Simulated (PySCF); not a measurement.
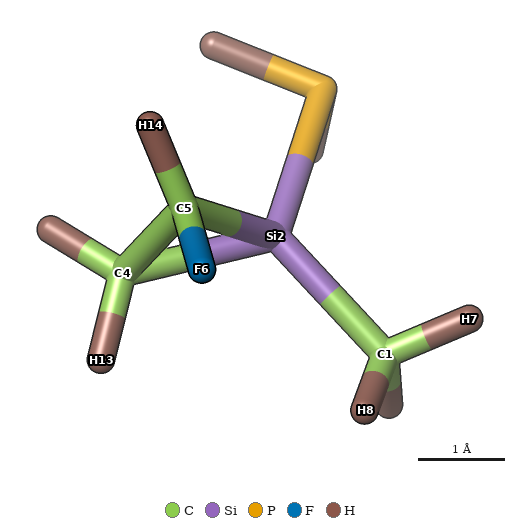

**Figure 1.** The input geometry (stick view, seen at a tilt; atoms are numbered from 1 in the order of the input). Bond lengths as drawn: C–C 1.53 Å, C–F 1.37 Å, C–H 1.08 to 1.09 Å, C–Si 1.90 to 1.91 Å, H–P 1.39 Å and P–Si 2.24 Å.

## C3H8FPSi: NMR shielding calculation

The run: NMR shielding calculation of C3H8FPSi, SMILES C[Si@@]1(P)C[C@H]1F. Method and program: GIAO B97-2/pcSseg-1 NMR shielding, non-relativistic, gas phase (PySCF 2.14.0).

The geometry comes from this level: GFN2-xTB. It belongs to a series of runs on one base structure; here: B97-2/pcSseg-1; grid level 4; damp 0.2. Figures and captions count atoms from 1; the log counts them from 0 in places.

The program's output:
```
damping 0.20 in the first 6 cycles
final grid: 298320 points
cycle   1  E = -849.6302471381  dE =  4.831e-01  |g| = 5.693e-01  |ddm| = 3.339e+00
cycle   2  E = -849.6506994011  dE = -2.045e-02  |g| = 5.069e-01  |ddm| = 9.157e-01
cycle   3  E = -849.6611163428  dE = -1.042e-02  |g| = 4.630e-01  |ddm| = 7.802e-01
cycle   4  E = -849.6658069043  dE = -4.691e-03  |g| = 4.356e-01  |ddm| = 7.141e-01
cycle   5  E = -849.6708010272  dE = -4.994e-03  |g| = 4.137e-01  |ddm| = 6.712e-01
cycle   6  E = -849.6356475998  dE =  3.515e-02  |g| = 6.156e-01  |ddm| = 8.212e-01
cycle   7  E = -849.5791825363  dE =  5.647e-02  |g| = 8.774e-01  |ddm| = 1.100e+00
cycle   8  E = -849.6989746002  dE = -1.198e-01  |g| = 2.649e-02  |ddm| = 5.622e-01
cycle   9  E = -849.6990819311  dE = -1.073e-04  |g| = 1.810e-02  |ddm| = 5.374e-02
cycle  10  E = -849.6991684196  dE = -8.649e-05  |g| = 2.382e-03  |ddm| = 2.039e-02
cycle  11  E = -849.6991692954  dE = -8.758e-07  |g| = 1.153e-03  |ddm| = 2.870e-03
cycle  12  E = -849.6991696582  dE = -3.628e-07  |g| = 1.118e-04  |ddm| = 1.285e-03
cycle  13  E = -849.6991696615  dE = -3.308e-09  |g| = 2.325e-05  |ddm| = 1.574e-04
cycle  14  E = -849.6991696617  dE = -1.298e-10  |g| = 8.564e-06  |ddm| = 4.139e-05
converged SCF energy = -849.6991696617

GIAO shielding tensors (ppm)
atom      isotropic    diamagn.    paramagn.     s11        s22        s33       span
  0 C      192.184     252.569     -60.385    181.843    190.988    203.722     21.878
  1 Si     440.322     882.128    -441.806    306.306    353.895    660.765    354.459
  2 P      613.804     967.539    -353.735    540.280    604.472    696.660    156.380
  3 C      171.015     257.925     -86.909    149.071    166.484    197.490     48.419
  4 C      105.205     250.527    -145.323     42.296     81.561    191.756    149.460
  5 F      420.413     473.277     -52.863    377.473    412.384    471.384     93.911
  6 H       31.270      29.820       1.450     26.282     28.733     38.795     12.513
  7 H       31.534      30.873       0.661     25.548     29.410     39.645     14.097
  8 H       31.173      30.220       0.953     26.508     28.593     38.417     11.909
  9 H       31.165      30.964       0.201     25.299     28.738     39.457     14.158
 10 H       30.590      30.421       0.169     25.180     28.105     38.485     13.304
 11 H       30.769      32.003      -1.234     26.275     27.359     38.675     12.400
 12 H       30.740      32.138      -1.398     26.545     28.006     37.669     11.123
 13 H       26.605      31.307      -4.703     22.305     27.308     30.201      7.896
```

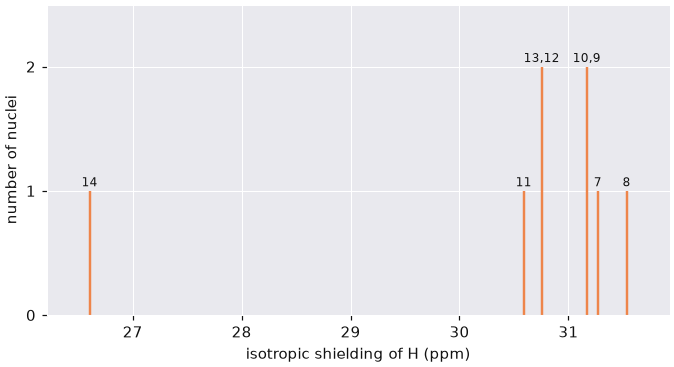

**Figure 2.** Isotropic shieldings of the hydrogen nuclei in this fixed geometry, labelled by atom number; shielding grows to the right, so chemical shift grows to the left. The least shielded is H14 (26.6 ppm), the most shielded H8 (31.5 ppm).

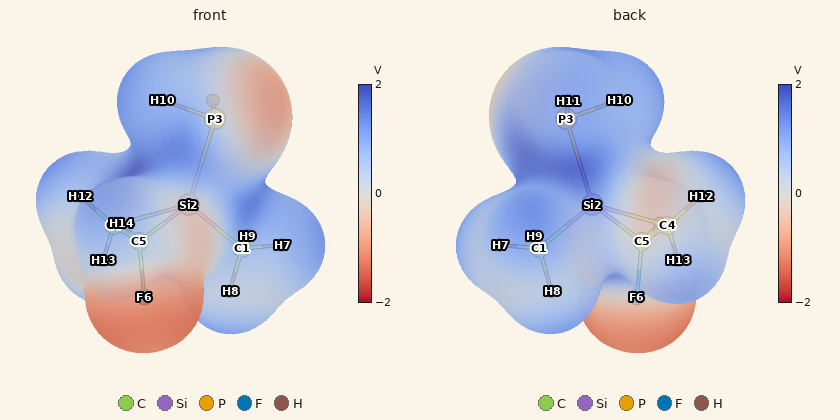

**Figure 3.** The electrostatic potential painted on the density surface at 0.004 e/bohr³, seen at a tilt and from behind; red is negative and blue positive. A positive charge is drawn to the negative regions and a negative charge to the positive ones.

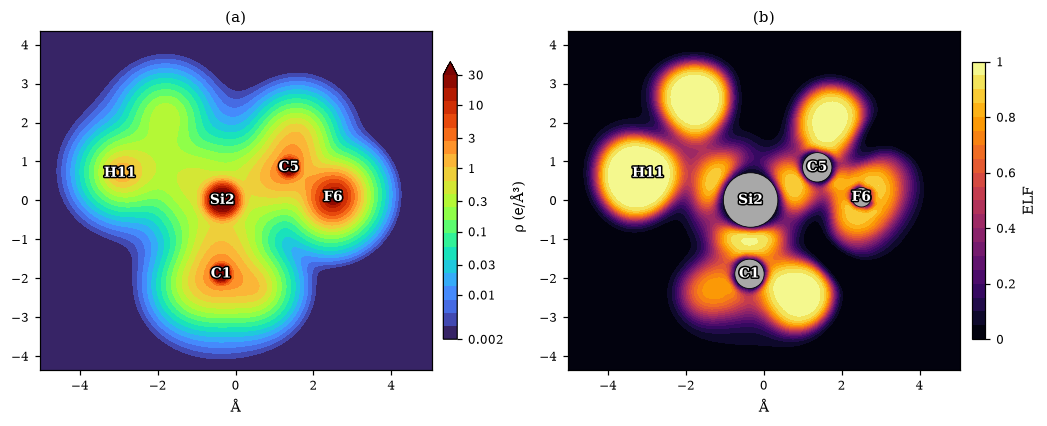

**Figure 4.** (a) total electron density; (b) ELF on the plane of atoms C1, Si2 and C5. Grey discs, where drawn, cover atomic cores. Atoms in the plane: C, Si, F and H.

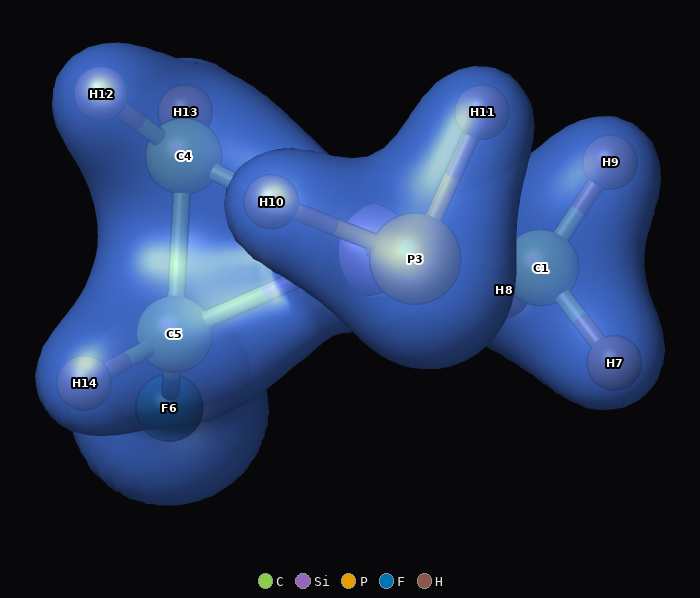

**Figure 5.** Isosurface of the electron density at 0.5 e/Å³ (blue), seen from the side. At this value the surface is in one piece. On the grid the lowest density along these lines, outside the cores, is 1.6 e/Å³ (C–F, 1.37 Å), 1.6 e/Å³ (C–C, 1.53 Å), 0.78 e/Å³ (C–Si, 1.90 Å) and 0.66 e/Å³ (Si–P, 2.24 Å).

The run was set up as follows.

The input:
```
{"job": {"kind": "nmr", "xc": "B97-2", "basis": "pcSseg-1", "pop": false, "grid": 4, "scf": {"damp": 0.2}}, "charge": 0, "multiplicity": 1}
C     -1.432939    -1.387008    -0.066213
Si     0.103345    -0.296705     0.159689
P      1.865722    -1.281206     1.132816
C      0.258689     1.241820    -0.944473
C     -0.191580     1.557708     0.488296
F     -1.475149     2.038250     0.585140
H     -1.649545    -1.931977     0.847676
H     -2.294477    -0.775056    -0.309395
H     -1.291179    -2.111624    -0.862125
H      2.765730    -0.294071     0.766009
H      2.169179    -2.050866     0.022065
H      1.214775     1.657282    -1.232020
H     -0.496979     1.436364    -1.692949
H      0.453732     2.196617     1.083318
```

The first line tells a small driver script what to run in PySCF; the rest is the geometry in Å.

Launched with:
```bash
OMP_NUM_THREADS=1 python <driver script> task.json out
```

Summary:

```csv
quantity,value
outcome,converged
total energy,−849.699170 hartree
HOMO,−6.44 eV
LUMO,0.23 eV
dipole moment,2.02 D
"isotropic shielding, C",105.2 to 192.2 ppm
"isotropic shielding, Si",440.3 ppm
"isotropic shielding, P",613.8 ppm
"isotropic shielding, F",420.4 ppm
"isotropic shielding, H",26.6 to 31.5 ppm
hardware,"1 CPU thread, shared host"
wall time,40 s
peak memory,0.81 GiB
```

Settings noted for this run: B97-2/pcSseg-1; grid level 4; damp 0.2.

Hardware: one thread of Arm Neoverse V1. The machine was shared with other jobs.
